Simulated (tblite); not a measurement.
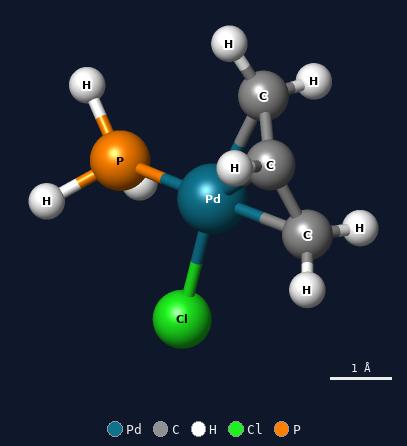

Figure 1. The structure as given in the input (ball-and-stick view, seen at a tilt). Sticks mark near contacts. Bond lengths as drawn: Cl–Pd 2.28 Å, C–C 1.41 to 1.42 Å, C–H 1.08 to 1.10 Å, C–Pd 2.10 to 2.12 Å, H–P 1.38 to 1.39 Å and P–Pd 2.26 Å.

# Run report: C₃H₈ClPPd, geometry relaxation

- system: C₃H₈ClPPd (Pd(allyl)Cl(PH3)), SMILES [PH3]->[Pd+]12([Cl])<-[CH2]=[CH]->1[CH2-]->2
- method: GFN2-xTB geometry optimisation, gas phase (tblite 0.8.0)

Input file
```
{"job": {"xc": "GFN2-xTB", "basis": "xTB", "kind": "relax"}, "charge": 0, "multiplicity": 1}
Pd     0.230500     0.181600    -0.315900
C      1.519700     0.539500     1.307100
C      0.815400    -0.657400     1.538100
C     -0.599900    -0.610800     1.466400
H      1.114300     1.481400     1.693400
H      2.604200     0.492500     1.261900
H      1.325900    -1.609600     1.519600
H     -1.119000     0.263400     1.866300
H     -1.144200    -1.553900     1.548500
Cl     1.301400     1.328100    -1.967100
P     -1.234200     0.020400    -2.034300
H     -0.710800    -0.513900    -3.193700
H     -1.626000     1.230300    -2.571200
H     -2.478100    -0.592200    -2.141200
```

The first line tells a small driver script what to run in tblite; the rest is the geometry in Å.

Command:
```bash
OMP_NUM_THREADS=1 python <driver script> task.json out
```

The program's output
```
step      E/eV     max force
  0    -602.70357    0.731
  1    -602.71038    0.214
  2    -602.71167    0.084
  3    -602.71236    0.049
  4    -602.71259    0.043
  5    -602.71276    0.029
  6    -602.71283    0.025
  7    -602.71288    0.016
  8    -602.71290    0.012
  9    -602.71291    0.007
 10    -602.71292    0.005
 11    -602.71292    0.005
 12    -602.71293    0.006
 13    -602.71293    0.006
 14    -602.71294    0.007
 15    -602.71294    0.006
 16    -602.71295    0.004
 17    -602.71295    0.004
 18    -602.71295    0.003
 19    -602.71295    0.003
 20    -602.71295    0.002
```

Trajectory as extended XYZ (Å, eV, eV/Å), 12 frames, from step=0 to step=20
```
14
Properties=species:S:1:pos:R:3:forces:R:3 step=0 energy=-602.70357
Pd    0.2305    0.1816   -0.3159   -0.1520  -0.0360  -0.0060
C     1.5197    0.5395    1.3071    0.1410  -0.1210   0.1350
C     0.8154   -0.6574    1.5381   -0.5910   0.4020  -0.1540
C    -0.5999   -0.6108    1.4664    0.3030  -0.3230   0.1130
H     1.1143    1.4814    1.6934   -0.0140   0.0160  -0.0260
H     2.6042    0.4925    1.2619    0.0390   0.0540  -0.0260
H     1.3259   -1.6096    1.5196    0.1420  -0.2300   0.0240
H    -1.1190    0.2634    1.8663   -0.0170  -0.0070  -0.0150
H    -1.1442   -1.5539    1.5485    0.0530   0.2130  -0.0320
Cl    1.3014    1.3281   -1.9671    0.0450   0.0350  -0.0570
P    -1.2342    0.0204   -2.0343    0.1660   0.0380   0.1290
H    -0.7108   -0.5139   -3.1937    0.0050   0.0140  -0.0430
H    -1.6260    1.2303   -2.5712    0.0050   0.0080  -0.0310
H    -2.4781   -0.5922   -2.1412   -0.1240  -0.0620  -0.0090
14
Properties=species:S:1:pos:R:3:forces:R:3 step=1 energy=-602.71038
Pd    0.2283    0.1811   -0.3160   -0.0870   0.0040  -0.0260
C     1.5218    0.5378    1.3090    0.0210   0.0390   0.1040
C     0.8070   -0.6516    1.5359    0.0960  -0.1200  -0.0720
C    -0.5956   -0.6154    1.4681   -0.1570  -0.0020   0.1450
H     1.1141    1.4816    1.6930    0.0150  -0.0070  -0.0400
H     2.6048    0.4932    1.2615    0.0630   0.0200  -0.0130
H     1.3279   -1.6129    1.5199   -0.0390   0.0780   0.0150
H    -1.1192    0.2633    1.8661    0.0300  -0.0980  -0.0730
H    -1.1435   -1.5508    1.5481    0.0070   0.0670  -0.0170
Cl    1.3020    1.3286   -1.9679    0.0290   0.0220  -0.0370
P    -1.2319    0.0210   -2.0325    0.0560   0.0090   0.0460
H    -0.7107   -0.5137   -3.1944    0.0030   0.0220  -0.0180
H    -1.6259    1.2304   -2.5716    0.0150  -0.0070  -0.0180
H    -2.4798   -0.5930   -2.1414   -0.0520  -0.0290   0.0040
14
Properties=species:S:1:pos:R:3:forces:R:3 step=3 energy=-602.71236
Pd    0.2248    0.1813   -0.3165   -0.0230   0.0170   0.0140
C     1.5229    0.5375    1.3131    0.0250  -0.0230   0.0300
C     0.8074   -0.6532    1.5328    0.0090   0.0090  -0.0100
C    -0.5975   -0.6163    1.4730    0.0390  -0.0200   0.0160
H     1.1145    1.4818    1.6916    0.0020   0.0100  -0.0170
H     2.6071    0.4943    1.2610    0.0140   0.0150  -0.0020
H     1.3273   -1.6114    1.5205    0.0000  -0.0040   0.0000
H    -1.1189    0.2605    1.8639   -0.0310   0.0150  -0.0010
H    -1.1440   -1.5490    1.5475   -0.0420  -0.0250   0.0030
Cl    1.3033    1.3295   -1.9696    0.0130   0.0080  -0.0190
P    -1.2301    0.0212   -2.0310   -0.0340  -0.0120  -0.0200
H    -0.7106   -0.5126   -3.1950    0.0020   0.0220   0.0000
H    -1.6251    1.2301   -2.5723    0.0170  -0.0120  -0.0080
H    -2.4816   -0.5941   -2.1411    0.0090  -0.0010   0.0130
14
Properties=species:S:1:pos:R:3:forces:R:3 step=5 energy=-602.71276
Pd    0.2225    0.1824   -0.3160    0.0060   0.0200   0.0050
C     1.5246    0.5367    1.3159    0.0070   0.0030  -0.0090
C     0.8081   -0.6535    1.5315   -0.0010   0.0050   0.0290
C    -0.5968   -0.6176    1.4755   -0.0010  -0.0060  -0.0110
H     1.1148    1.4823    1.6901    0.0040   0.0010  -0.0100
H     2.6088    0.4954    1.2608    0.0060   0.0070   0.0030
H     1.3272   -1.6113    1.5206    0.0130  -0.0220  -0.0060
H    -1.1203    0.2602    1.8630   -0.0130   0.0040   0.0040
H    -1.1463   -1.5495    1.5475   -0.0140  -0.0100   0.0070
Cl    1.3043    1.3302   -1.9710    0.0000  -0.0030  -0.0020
P    -1.2312    0.0206   -2.0314   -0.0120  -0.0040  -0.0020
H    -0.7104   -0.5111   -3.1953    0.0030   0.0110  -0.0040
H    -1.6240    1.2294   -2.5731    0.0060  -0.0010  -0.0100
H    -2.4819   -0.5946   -2.1403   -0.0020  -0.0050   0.0060
14
Properties=species:S:1:pos:R:3:forces:R:3 step=7 energy=-602.71288
Pd    0.2221    0.1838   -0.3156    0.0050   0.0080   0.0020
C     1.5253    0.5365    1.3163   -0.0050  -0.0010  -0.0100
C     0.8085   -0.6536    1.5327   -0.0030  -0.0080   0.0130
C    -0.5967   -0.6182    1.4758   -0.0090   0.0020  -0.0020
H     1.1151    1.4825    1.6891    0.0040   0.0000  -0.0060
H     2.6096    0.4961    1.2609    0.0010   0.0020   0.0040
H     1.3277   -1.6122    1.5203    0.0020   0.0000  -0.0020
H    -1.1214    0.2601    1.8628    0.0010  -0.0130  -0.0030
H    -1.1477   -1.5501    1.5480    0.0050   0.0080   0.0040
Cl    1.3046    1.3302   -1.9716   -0.0020  -0.0030   0.0020
P    -1.2321    0.0203   -2.0316    0.0080   0.0050   0.0080
H    -0.7102   -0.5100   -3.1956    0.0010   0.0060  -0.0030
H    -1.6234    1.2291   -2.5739   -0.0010   0.0010  -0.0090
H    -2.4822   -0.5951   -2.1397   -0.0090  -0.0070   0.0010
14
Properties=species:S:1:pos:R:3:forces:R:3 step=9 energy=-602.71291
Pd    0.2223    0.1847   -0.3153    0.0000  -0.0010   0.0020
C     1.5253    0.5363    1.3158   -0.0020  -0.0030  -0.0010
C     0.8084   -0.6538    1.5336    0.0000  -0.0010  -0.0040
C    -0.5969   -0.6183    1.4757    0.0030   0.0000   0.0020
H     1.1155    1.4826    1.6884    0.0030  -0.0010  -0.0050
H     2.6099    0.4964    1.2611   -0.0040  -0.0020   0.0030
H     1.3280   -1.6126    1.5202   -0.0030   0.0060   0.0020
H    -1.1218    0.2596    1.8627    0.0000  -0.0060  -0.0010
H    -1.1480   -1.5501    1.5483    0.0040   0.0030   0.0020
Cl    1.3046    1.3301   -1.9716    0.0000  -0.0010   0.0010
P    -1.2322    0.0204   -2.0314    0.0010   0.0040   0.0010
H    -0.7101   -0.5093   -3.1958    0.0000   0.0040   0.0020
H    -1.6232    1.2290   -2.5746   -0.0020  -0.0010  -0.0050
H    -2.4827   -0.5955   -2.1395    0.0010  -0.0010   0.0010
14
Properties=species:S:1:pos:R:3:forces:R:3 step=10 energy=-602.71292
Pd    0.2223    0.1848   -0.3152   -0.0010  -0.0020   0.0010
C     1.5253    0.5362    1.3157    0.0000  -0.0010   0.0000
C     0.8083   -0.6539    1.5337    0.0000   0.0020  -0.0050
C    -0.5969   -0.6184    1.4757    0.0030  -0.0010   0.0010
H     1.1156    1.4826    1.6882    0.0010   0.0000  -0.0040
H     2.6098    0.4965    1.2613   -0.0030  -0.0030   0.0020
H     1.3279   -1.6125    1.5202   -0.0020   0.0020   0.0030
H    -1.1218    0.2594    1.8627   -0.0020  -0.0010   0.0010
H    -1.1479   -1.5500    1.5484    0.0020  -0.0010   0.0020
Cl    1.3046    1.3300   -1.9716    0.0000  -0.0010   0.0010
P    -1.2321    0.0205   -2.0313   -0.0020   0.0030  -0.0010
H    -0.7101   -0.5091   -3.1958    0.0000   0.0030   0.0020
H    -1.6232    1.2290   -2.5749   -0.0020  -0.0010  -0.0040
H    -2.4827   -0.5956   -2.1394    0.0040   0.0010   0.0020
14
Properties=species:S:1:pos:R:3:forces:R:3 step=12 energy=-602.71293
Pd    0.2223    0.1849   -0.3150   -0.0020  -0.0020  -0.0030
C     1.5252    0.5360    1.3156    0.0020   0.0030   0.0000
C     0.8083   -0.6539    1.5336    0.0000   0.0030  -0.0010
C    -0.5968   -0.6184    1.4758   -0.0010  -0.0010  -0.0010
H     1.1158    1.4826    1.6876   -0.0020   0.0020  -0.0020
H     2.6096    0.4963    1.2615    0.0020  -0.0030   0.0010
H     1.3278   -1.6123    1.5204    0.0010  -0.0030   0.0020
H    -1.1220    0.2590    1.8627   -0.0020   0.0040   0.0020
H    -1.1476   -1.5499    1.5487    0.0000  -0.0060   0.0010
Cl    1.3047    1.3299   -1.9715    0.0010   0.0000   0.0010
P    -1.2321    0.0209   -2.0312   -0.0020   0.0020  -0.0010
H    -0.7101   -0.5086   -3.1956    0.0010   0.0010   0.0020
H    -1.6234    1.2289   -2.5755   -0.0030   0.0000  -0.0030
H    -2.4826   -0.5958   -2.1392    0.0040   0.0010   0.0010
14
Properties=species:S:1:pos:R:3:forces:R:3 step=14 energy=-602.71294
Pd    0.2222    0.1848   -0.3151   -0.0020  -0.0010  -0.0030
C     1.5253    0.5360    1.3153    0.0020   0.0020  -0.0010
C     0.8083   -0.6538    1.5334   -0.0010  -0.0010   0.0040
C    -0.5967   -0.6186    1.4759   -0.0060   0.0000  -0.0010
H     1.1160    1.4828    1.6867   -0.0030   0.0040   0.0000
H     2.6096    0.4958    1.2620    0.0070  -0.0020  -0.0010
H     1.3277   -1.6122    1.5208    0.0020  -0.0020   0.0010
H    -1.1224    0.2586    1.8629    0.0000   0.0020   0.0010
H    -1.1472   -1.5503    1.5492    0.0010  -0.0040   0.0000
Cl    1.3048    1.3298   -1.9713    0.0010   0.0010   0.0000
P    -1.2323    0.0215   -2.0311    0.0020   0.0030   0.0000
H    -0.7100   -0.5079   -3.1953    0.0020  -0.0020   0.0000
H    -1.6238    1.2288   -2.5767   -0.0040   0.0030  -0.0010
H    -2.4821   -0.5959   -2.1388   -0.0010  -0.0010   0.0000
14
Properties=species:S:1:pos:R:3:forces:R:3 step=16 energy=-602.71295
Pd    0.2220    0.1847   -0.3153    0.0000   0.0000   0.0010
C     1.5254    0.5360    1.3151    0.0000  -0.0020   0.0010
C     0.8083   -0.6536    1.5335   -0.0010  -0.0010   0.0030
C    -0.5970   -0.6187    1.4760   -0.0020   0.0000   0.0000
H     1.1160    1.4832    1.6859    0.0000   0.0000  -0.0010
H     2.6099    0.4953    1.2622    0.0020   0.0000  -0.0020
H     1.3277   -1.6123    1.5212    0.0000   0.0020   0.0010
H    -1.1227    0.2585    1.8631    0.0010  -0.0020   0.0000
H    -1.1469   -1.5509    1.5496    0.0010   0.0000   0.0000
Cl    1.3049    1.3297   -1.9712    0.0010   0.0010  -0.0010
P    -1.2324    0.0222   -2.0311    0.0020   0.0020  -0.0020
H    -0.7097   -0.5074   -3.1951    0.0030  -0.0030  -0.0010
H    -1.6244    1.2289   -2.5776   -0.0030   0.0030   0.0010
H    -2.4817   -0.5960   -2.1384   -0.0030  -0.0010   0.0000
14
Properties=species:S:1:pos:R:3:forces:R:3 step=18 energy=-602.71295
Pd    0.2219    0.1846   -0.3153    0.0010   0.0010   0.0010
C     1.5255    0.5359    1.3151    0.0000  -0.0020   0.0020
C     0.8081   -0.6536    1.5337    0.0000   0.0010   0.0000
C    -0.5971   -0.6188    1.4760    0.0030  -0.0010   0.0000
H     1.1160    1.4833    1.6855    0.0020  -0.0020  -0.0020
H     2.6101    0.4951    1.2622   -0.0030   0.0000  -0.0010
H     1.3277   -1.6122    1.5214   -0.0010   0.0020   0.0010
H    -1.1228    0.2584    1.8631    0.0000  -0.0010   0.0000
H    -1.1467   -1.5511    1.5497    0.0000   0.0010   0.0000
Cl    1.3050    1.3297   -1.9712    0.0010   0.0000   0.0000
P    -1.2323    0.0225   -2.0313   -0.0010   0.0000  -0.0020
H    -0.7095   -0.5075   -3.1950    0.0010  -0.0020   0.0000
H    -1.6249    1.2291   -2.5778   -0.0020   0.0010   0.0010
H    -2.4817   -0.5960   -2.1384    0.0000   0.0010   0.0000
14
Properties=species:S:1:pos:R:3:forces:R:3 step=20 energy=-602.71295
Pd    0.2219    0.1847   -0.3152    0.0000   0.0010   0.0000
C     1.5256    0.5358    1.3152    0.0000   0.0000   0.0000
C     0.8081   -0.6536    1.5339    0.0010   0.0000   0.0000
C    -0.5971   -0.6188    1.4760    0.0010   0.0000   0.0000
H     1.1160    1.4833    1.6851    0.0010   0.0000  -0.0010
H     2.6101    0.4950    1.2621   -0.0020   0.0000  -0.0010
H     1.3277   -1.6121    1.5216    0.0000  -0.0010   0.0010
H    -1.1228    0.2583    1.8632   -0.0010   0.0000   0.0000
H    -1.1466   -1.5512    1.5498   -0.0010   0.0000   0.0000
Cl    1.3051    1.3298   -1.9712    0.0000   0.0000   0.0000
P    -1.2324    0.0227   -2.0314   -0.0010   0.0000   0.0000
H    -0.7092   -0.5076   -3.1950    0.0000   0.0000   0.0010
H    -1.6253    1.2293   -2.5780   -0.0010   0.0000   0.0010
H    -2.4817   -0.5960   -2.1383    0.0010   0.0010  -0.0010
```

Key numbers

| quantity | value |
| --- | --- |
| outcome | converged |
| total energy | −602.7130 eV |
| hardware | 1 CPU thread, shared host |
| peak memory | 0.17 GiB |

Time and hardware: the GFN2-xTB geometry optimisation behind this (14 atoms in its input) needed 0.36 s of wall time on one thread of Intel Xeon Platinum 8488C. The machine was shared with other jobs.
